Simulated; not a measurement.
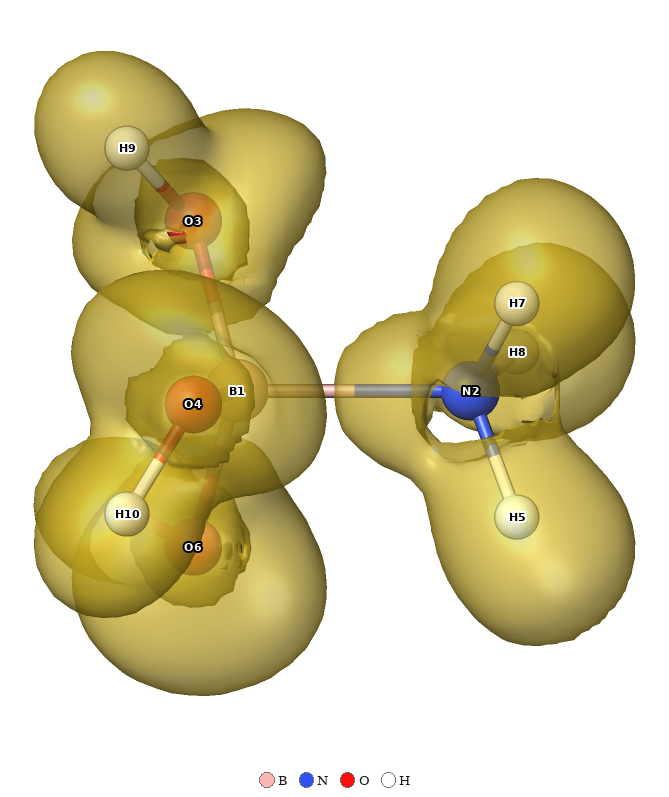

The picture shows: BH6NO3. Isosurface of the ELF at 0.75 (yellow), seen from one side. Core shells and regions of very low density are left out.

The product side of a reaction path; geometry: PBE0-D4/def2-TZVP.

Computed with an electronic-structure code, RKS PBE0-D4/def2-TZVPP.

Input

```
crystal:
  periodic: [false, false, false]
  atoms:
    - {symbol: B, position_ang: [-0.411470, 0.027573, 0.000963]}
    - {symbol: N, position_ang: [1.309228, -0.087819, -0.003082]}
    - {symbol: O, position_ang: [-0.769667, -0.493516, -1.279990]}
    - {symbol: O, position_ang: [-0.637358, 1.427775, 0.171529]}
    - {symbol: H, position_ang: [1.663846, 0.048354, 0.936936]}
    - {symbol: O, position_ang: [-0.783726, -0.787385, 1.113601]}
    - {symbol: H, position_ang: [1.698760, 0.622699, -0.612476]}
    - {symbol: H, position_ang: [1.590433, -1.003231, -0.336076]}
    - {symbol: H, position_ang: [-1.217209, 0.186207, -1.785163]}
    - {symbol: H, position_ang: [-1.117528, 1.574651, 0.987238]}
    - {symbol: H, position_ang: [-1.325208, -1.515407, 0.806522]}
basis:
  gaussian: {orbitals: def2-TZVPP}
hamiltonian: {xc: pbe0, dispersion: d4}
output: {orbitals: {seedname: orbitals}}
```

Launched as:

```sh
dft run in.yaml --threads 4 --pin off --events-out ev --progress --plain --max-ram 9574MiB
```

Describe the localisation domains.

At this value the surface marks out one joined region spread over several atoms (H, N), in which their bonds and any lone pairs are merged and three joined regions spread over several atoms (H, O), in which their bonds and any lone pairs are merged.

Values along some short contacts:
B–O (1.43 Å): the ELF peaks at about 0.90 between the atoms: a polar covalent bond. B–N (1.72 Å): the ELF peaks at about 0.95 between the atoms: a polar covalent bond.

The PBE0-D4/def2-TZVPP run behind this (11 atoms in its input) took 7.5 s of wall time on 4 threads of Intel Xeon at 2.5 GHz. The host was shared with other jobs. The program was a development build.
